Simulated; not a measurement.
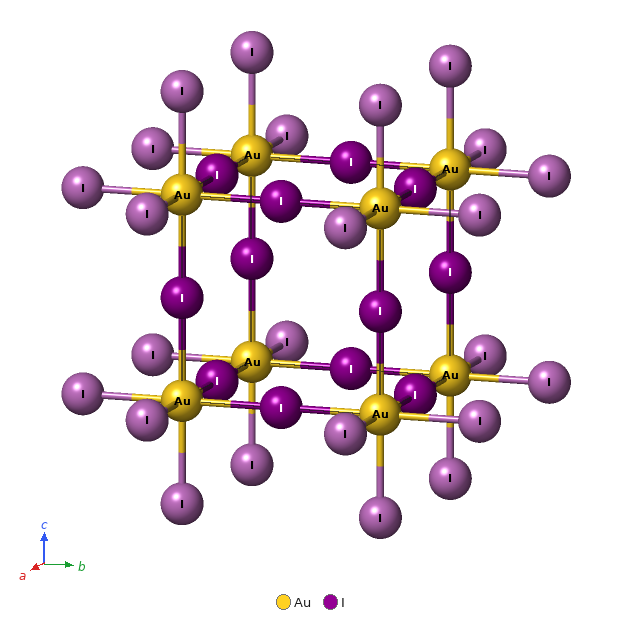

A ball-and-stick rendering, viewed slightly off an axis. The conventional unit cell is drawn as a box. Bonded atoms from the next cells complete the picture, in fainter colours.

AuI3, ReO₃ type, space group Pm-3m (No. 221), a = 5.693 Å, b = 5.693 Å, c = 5.693 Å, α = 90.00°, β = 90.00°, γ = 90.00°. The cell started as a structure type filled with these elements by a generator (whether the compound takes this form wasn't checked). Earlier steps of the study, as a rule a relaxation of our own, may have changed the cell and positions, so they can lie some per cent off the listed ones. A calculation with the program used it as input.

This one geometry was computed with an electronic-structure code (DFT, plane waves, PAW) at five levels of theory: PBEsol, PBE, PBE with spin-orbit coupling, r2SCAN and LDA.

### Which level gives the highest pressure at this volume, and what does that say about its equilibrium volume?

Highest: PBE (0.0 GPa) and PBE with spin-orbit coupling (0.2 GPa), which points to the largest equilibrium volume. Lowest, with the smallest volume: LDA (-2.7 GPa). Levels within 0.5 GPa of each other can't be told apart.

### How does the band gap change with the level of theory?

All levels give a metal.

### Collect the results in a table.

| level | cutoff (eV) | k-mesh of the run's cell | gap (eV) | pressure (GPa) |
| --- | --- | --- | --- | --- |
| PBEsol | 420 | 6×6×6 | metal | -1.7 |
| PBE | 420 | 6×6×6 | metal | 0.0 |
| PBE with spin-orbit coupling | 420 | 6×6×6 | metal | 0.2 |
| r2SCAN | 500 | 6×6×6 | metal | -0.7 |
| LDA | 420 | 6×6×6 | metal | -2.7 |

Gaps are taken on the k-mesh, the band path or extra points of each run.

Wall times with 4 atoms in the input: PBE single point, 3.1 s; LDA single point, 4.1 s; PBEsol single point, 4.2 s; r2SCAN single point, 13 s; PBE single point with spin-orbit coupling, 40 s. They ran on 2 threads of Arm Neoverse V2. Launch command: `dft run input.yaml --threads 2 --pin off --max-ram 2662MiB --backend cpu --events-out ev --progress --plain --runs-dir out`. The times give a sense of scale, and aren't a controlled comparison. The hosts were shared with other jobs. The program was a development build.
